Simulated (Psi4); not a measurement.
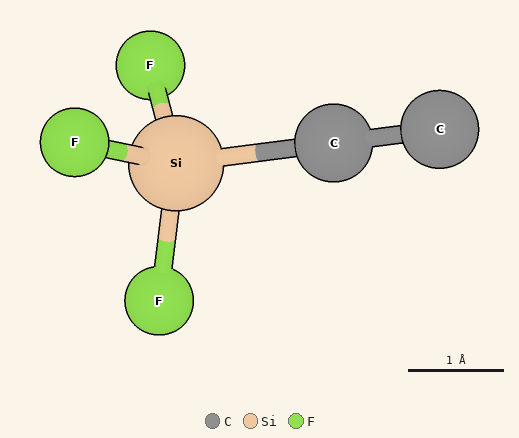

Figure 1. The structure as given in the input (ball-and-stick view, seen at a tilt).

C2F3Si: property calculation

System: C2F3Si, multiplicity 2.
Method: M06-2X/def2-SVP, UKS (Psi4 1.11).

The geometry comes from this level: PBE0-D4/def2-TZVP.

The input (job.in):
```
memory 1.6 GB

molecule {
  0 2
  C     -0.62398757    -4.46202133     1.32885541
  C     -0.31331659    -2.29563930     0.67368736
  Si     0.14853247     0.92294224    -0.29971056
  F     -1.91221387     1.71246981    -2.27693101
  F      2.81777062     1.25572301    -1.54201652
  F     -0.03741658     2.74558309     2.02880997
  units au
  symmetry c1
}

set {
  basis def2-SVP
  reference uks
  puream true
  scf_type pk
  dft_radial_points 99
  dft_spherical_points 590
  d_convergence 1e-06
  e_convergence 1e-06
  maxiter 100
}

energy_value, wavefunction = energy("m06-2x", return_wfn=True)
oeprop(wavefunction, "DIPOLE", "QUADRUPOLE", "MULLIKEN_CHARGES", "LOWDIN_CHARGES", title="M06-2X")
```

Launched with:
```bash
psi4 -i job.in -o job.out -n 1
```

What the program printed:
```
Psi4 1.11 release

   => Loading Basis Set <=

    Name: DEF2-SVP
    Role: ORBITAL
    Keyword: BASIS

         ---------------------------------------------------------
                                   SCF
                              UKS Reference
                        1 Threads,   1525 MiB Core
         ---------------------------------------------------------

  ==> Geometry <==

    Molecular point group: c1
    Full point group: C1

    Geometry (in Bohr), charge = 0, multiplicity = 2:

       Center              X                  Y                   Z               Mass
    ------------   -----------------  -----------------  -----------------  -----------------
         C           -0.710258330359    -4.950969972731     1.497377592189    12.000000000000
         C           -0.399587350359    -2.784587942731     0.842209542189    12.000000000000
         SI           0.062261709641     0.433993597269    -0.131188377811    27.976926534650
         F           -1.998484630359     1.223521167269    -2.108408827811    18.998403162730
         F            2.731499859641     0.766774367269    -1.373494337811    18.998403162730
         F           -0.123687340359     2.256634447269     2.197332152189    18.998403162730

  Running in c1 symmetry.

  Rotational constants: A =      0.13704  B =      0.07687  C =      0.07687 [cm^-1]
  Rotational constants: A =   4108.41852  B =   2304.62952  C =   2304.59029 [MHz]
  Nuclear repulsion =  286.699050401280147

  Charge       = 0
  Multiplicity = 2
  Electrons    = 53
  Nalpha       = 27
  Nbeta        = 26

  ==> Algorithm <==

  SCF Algorithm Type is PK.
  DIIS enabled.
  MOM disabled.
  Fractional occupation disabled.
  Guess Type is SAD.
  Energy threshold   = 1.00e-06
  Density threshold  = 1.00e-06
  Integral threshold = 1.00e-12

  ==> Primary Basis <==

  Basis Set: DEF2-SVP
    Blend: DEF2-SVP
    Number of shells: 38
    Number of basis functions: 88
    Number of Cartesian functions: 94
    Spherical Harmonics?: true
    Max angular momentum: 2

  ==> DFT Potential <==

   => LibXC <=

    Version 7.1.2

   => Composite Functional: M06-2X <=

    Deriv               =              1
    GGA                 =           TRUE
    Meta                =           TRUE

    Exchange Hybrid     =           TRUE
    MP2 Hybrid          =          FALSE

   => Exchange Functionals <=

    1.0000   XC_HYB_MGGA_X_M06_2X

   => Exact (HF) Exchange <=

    0.5400               HF

   => Correlation Functionals <=

    1.0000   XC_MGGA_C_M06_2X

   => LibXC Density Thresholds  <==

    XC_MGGA_C_M06_2X:  1.00E-12
    XC_HYB_MGGA_X_M06_2X:  1.00E-15

   => Molecular Quadrature <=

    Radial Scheme          =       TREUTLER
    Pruning Scheme         =           NONE
    Nuclear Scheme         =       TREUTLER

    Blocking Scheme        =         OCTREE
    BS radius alpha        =              1
    Pruning alpha          =              1
    Radial Points          =             99
    Spherical Points       =            590
    Total Points           =         334594
    Total Blocks           =           2438
    Max Points             =            256
    Max Functions          =             85
    Weights Tolerance      =       1.00E-15

  ==> Integral Setup <==

  Using in-core PK algorithm.
   Calculation information:
      Number of atoms:                   6
      Number of AO shells:              38
      Number of primitives:             78
      Number of atomic orbitals:        94
      Number of basis functions:        88

      Integral cutoff                 1.00e-12
      Number of threads:                 1

  Performing in-core PK
  Using 15338972 doubles for integral storage.
  We computed 232561 shell quartets total.
  Whereas there are 274911 unique shell quartets.

  ==> DiskJK: Disk-Based J/K Matrices <==

    J tasked:                  Yes
    K tasked:                  Yes
    wK tasked:                  No
    Memory [MiB]:              457
    Schwarz Cutoff:          1E-12

  Cached 33.3% of DFT collocation blocks in 0.500 [GiB].

  Minimum eigenvalue in the overlap matrix is 1.6157358833E-03.
  Reciprocal condition number of the overlap matrix is 3.9581875981E-04.
    Using symmetric orthogonalization.

  ==> Pre-Iterations <==

  SCF Guess: Superposition of Atomic Densities via on-the-fly atomic UHF (no occupation information).

   -------------------------
    Irrep   Nso     Nmo
   -------------------------
     A         88      88
   -------------------------
    Total      88      88
   -------------------------

  ==> Iterations <==

                        Total Energy        Delta E     RMS |[F,P]|

   @UKS iter SAD:  -663.84924657554768   -6.63849e+02   0.00000e+00
   @UKS iter   1:  -664.55552165475922   -7.06275e-01   7.17869e-03 ADIIS/DIIS
   @UKS iter   2:  -664.51476543903402    4.07562e-02   7.87734e-03 ADIIS/DIIS
   @UKS iter   3:  -664.70949757467929   -1.94732e-01   1.67498e-03 ADIIS/DIIS
   @UKS iter   4:  -664.72123776884462   -1.17402e-02   4.23078e-04 ADIIS/DIIS
   @UKS iter   5:  -664.72202607394274   -7.88305e-04   1.54339e-04 ADIIS/DIIS
   @UKS iter   6:  -664.72221263300457   -1.86559e-04   5.90623e-05 DIIS
   @UKS iter   7:  -664.72233138579713   -1.18753e-04   2.95121e-05 DIIS
   @UKS iter   8:  -664.72236112411429   -2.97383e-05   1.10147e-05 DIIS
   @UKS iter   9:  -664.72236565195271   -4.52784e-06   2.42959e-06 DIIS
   @UKS iter  10:  -664.72236568210269   -3.01500e-08   3.09705e-07 DIIS
  Energy and wave function converged.

  ==> Post-Iterations <==

   Electrons on quadrature grid:
      Nalpha   =   27.0000008893 ; deviation = 8.893e-07
      Nbeta    =   26.0000008855 ; deviation = 8.855e-07
      Ntotal   =   53.0000017747 ; deviation = 1.775e-06

   @Spin Contamination Metric:   3.068083037E-02
   @S^2 Expected:                7.500000000E-01
   @S^2 Observed:                7.806808304E-01
   @S   Expected:                5.000000000E-01
   @S   Observed:                5.000000000E-01

    Orbital Energies [Eh]
    ---------------------

    Alpha Occupied:

       1A    -67.162991     2A    -25.274807     3A    -25.274750
       4A    -25.274727     5A    -10.654341     6A    -10.587622
       7A     -5.687328     8A     -4.002317     9A     -4.002316
      10A     -4.000414    11A     -1.365555    12A     -1.334458
      13A     -1.334435    14A     -0.887638    15A     -0.710120
      16A     -0.630696    17A     -0.625795    18A     -0.625785
      19A     -0.572294    20A     -0.572288    21A     -0.547334
      22A     -0.547307    23A     -0.542623    24A     -0.529125
      25A     -0.480541    26A     -0.409372    27A     -0.409372

    Alpha Virtual:

      28A      0.000435    29A      0.000441    30A      0.096296
      31A      0.188812    32A      0.197363    33A      0.197375
      34A      0.227705    35A      0.382389    36A      0.400059
      37A      0.422214    38A      0.422227    39A      0.426396
      40A      0.511013    41A      0.511015    42A      0.581285
      43A      0.581294    44A      0.592121    45A      0.697224
      46A      0.697230    47A      0.807356    48A      0.868142
      49A      0.868174    50A      0.971180    51A      1.103516
      52A      1.236241    53A      1.236250    54A      1.277483
      55A      1.277516    56A      1.299867    57A      1.308152
      58A      1.414201    59A      1.414273    60A      1.502425
      61A      1.526089    62A      1.526094    63A      1.562770
      64A      1.562776    65A      1.746095    66A      1.746158
      67A      1.872646    68A      1.920344    69A      1.920354
      70A      2.181430    71A      2.492150    72A      2.492151
      73A      2.965057    74A      3.063137    75A      3.100845
      76A      3.100894    77A      3.108367    78A      3.108406
      79A      3.108858    80A      3.124363    81A      3.166875
      82A      3.166913    83A      3.286191    84A      3.395560
      85A      3.395591    86A      3.534176    87A      3.684848
      88A      3.684898

    Beta Occupied:

       1A    -67.162838     2A    -25.274844     3A    -25.274788
       4A    -25.274765     5A    -10.637537     6A    -10.586496
       7A     -5.687156     8A     -4.002279     9A     -4.002278
      10A     -4.000059    11A     -1.365621    12A     -1.334530
      13A     -1.334507    14A     -0.860727    15A     -0.706724
      16A     -0.626522    17A     -0.625912    18A     -0.625902
      19A     -0.572463    20A     -0.572457    21A     -0.547632
      22A     -0.547604    23A     -0.529314    24A     -0.527639
      25A     -0.389157    26A     -0.389157

    Beta Virtual:

      27A     -0.193555    28A      0.020927    29A      0.020934
      30A      0.097109    31A      0.190788    32A      0.199796
      33A      0.199806    34A      0.224225    35A      0.308907
      36A      0.386167    37A      0.404766    38A      0.424804
      39A      0.424815    40A      0.511131    41A      0.511134
      42A      0.584088    43A      0.584098    44A      0.588121
      45A      0.682235    46A      0.682241    47A      0.798571
      48A      0.867120    49A      0.867152    50A      0.946683
      51A      1.099305    52A      1.236031    53A      1.236040
      54A      1.276965    55A      1.276999    56A      1.299783
      57A      1.308116    58A      1.414192    59A      1.414265
      60A      1.502123    61A      1.541455    62A      1.541456
      63A      1.587496    64A      1.587502    65A      1.749492
      66A      1.749554    67A      1.872668    68A      1.931801
      69A      1.931803    70A      2.157588    71A      2.501700
      72A      2.501701    73A      2.957529    74A      3.063114
      75A      3.100773    76A      3.100822    77A      3.108288
      78A      3.108326    79A      3.108783    80A      3.123996
      81A      3.166608    82A      3.166647    83A      3.285987
      84A      3.395284    85A      3.395314    86A      3.533281
      87A      3.684730    88A      3.684779

    Final Occupation by Irrep:
              A
    DOCC [    26 ]
    SOCC [     1 ]
    NA   [    27 ]
    NB   [    26 ]

  @UKS Final Energy:  -664.72236568210269

   => Energetics <=

    Nuclear Repulsion Energy =            286.6990504012801466
    One-Electron Energy =               -1490.5496588814276038
    Two-Electron Energy =                 569.2906510012481931
    DFT Exchange-Correlation Energy =     -30.1624082032034551
    Empirical Dispersion Energy =           0.0000000000000000
    VV10 Nonlocal Energy =                  0.0000000000000000
    Total Energy =                       -664.7223656821026907

  UHF NO Occupations:
  HONO-2 :   25  A 1.9924052
  HONO-1 :   26  A 1.9924050
  HONO-0 :   27  A 1.0000000
  LUNO+0 :   28  A 0.0075950
  LUNO+1 :   29  A 0.0075948
  LUNO+2 :   30  A 0.0001669
  LUNO+3 :   31  A 0.0000396

Computation Completed

Properties will be evaluated at   0.000000,   0.000000,   0.000000 [a0]

Properties computed using the SCF density matrix

 Multipole Moments:

 ------------------------------------------------------------------------------------
     Multipole            Electronic (a.u.)      Nuclear  (a.u.)        Total (a.u.)
 ------------------------------------------------------------------------------------

 L = 1.  Multiply by 2.5417464519 to convert [e a0] to [Debye]
 Dipole X            :          0.2229844           -0.3034591           -0.0804747
 Dipole Y            :          1.5536855           -2.1150673           -0.5613818
 Dipole Z            :         -0.4698150            0.6397464            0.1699314
 Magnitude           :                                                    0.5920324

 ------------------------------------------------------------------------------------

	total time  =         34 seconds =       0.57 minutes

Properties will be evaluated at   0.000000,   0.000000,   0.000000 [a0]

Properties computed using the M06-2X density matrix

 Multipole Moments:

 ------------------------------------------------------------------------------------
     Multipole            Electronic (a.u.)      Nuclear  (a.u.)        Total (a.u.)
 ------------------------------------------------------------------------------------

 L = 1.  Multiply by 2.5417464519 to convert [e a0] to [Debye]
 Dipole X            :          0.2229844           -0.3034591           -0.0804747
 Dipole Y            :          1.5536855           -2.1150673           -0.5613818
 Dipole Z            :         -0.4698150            0.6397464            0.1699314
 Magnitude           :                                                    0.5920324

 L = 2.  Multiply by 1.3450342976 to convert [e a0^2] to [Debye ang]
 Quadrupole XX       :       -136.5636232          107.2720707          -29.2915525
 Quadrupole XY       :        -21.9144816           22.4844677            0.5699861
 Quadrupole XZ       :          6.6310822           -6.8034514           -0.1723692
 Quadrupole YY       :       -286.2305885          260.8292223          -25.4013661
 Quadrupole YZ       :         46.2165361          -47.4175659           -1.2010298
 Quadrupole ZZ       :       -147.4011324          118.3909725          -29.0101599
 Traceless XX        :         53.5014915          -54.8920178           -1.3905263
 Traceless YY        :        -96.1654738           98.6651338            2.4996601
 Traceless ZZ        :         42.6639823          -43.7731160           -1.1091338

 ------------------------------------------------------------------------------------
  Mulliken Charges: (a.u.)
   Center  Symbol    Alpha    Beta     Spin     Total
       1     C     3.59737  2.42732  1.17005 -0.02468
       2     C     3.00944  3.18828 -0.17884 -0.19772
       3    SI     6.42462  6.41452  0.01010  1.16085
       4     F     4.65620  4.65664 -0.00043 -0.31284
       5     F     4.65620  4.65664 -0.00044 -0.31284
       6     F     4.65617  4.65661 -0.00043 -0.31278

   Total alpha = 27.00000, Total beta = 26.00000, Total charge =  0.00000

  Lowdin Charges: (a.u.)
   Center  Symbol    Alpha    Beta     Spin     Total
       1     C     3.50513  2.38890  1.11623  0.10597
       2     C     3.07589  3.18910 -0.11322 -0.26499
       3    SI     6.68821  6.68875 -0.00054  0.62303
       4     F     4.57694  4.57776 -0.00082 -0.15470
       5     F     4.57692  4.57774 -0.00082 -0.15466
       6     F     4.57691  4.57773 -0.00082 -0.15464

  Total alpha = 27.00000, Total beta = 26.00000, Total charge =  0.00000

    Psi4 run time: 0:00:34.26
```

Results in brief:

```tsv
quantity	value
outcome	converged
total energy	−664.722366 hartree
basis functions	88
⟨S²⟩	0.781
dipole moment	1.50 D
hardware	1 thread of Intel Xeon @ 2.50GHz (Skylake/Cascade Lake), 16 GiB of memory available, shared host
wall time	36 s
peak memory	0.85 GiB
```
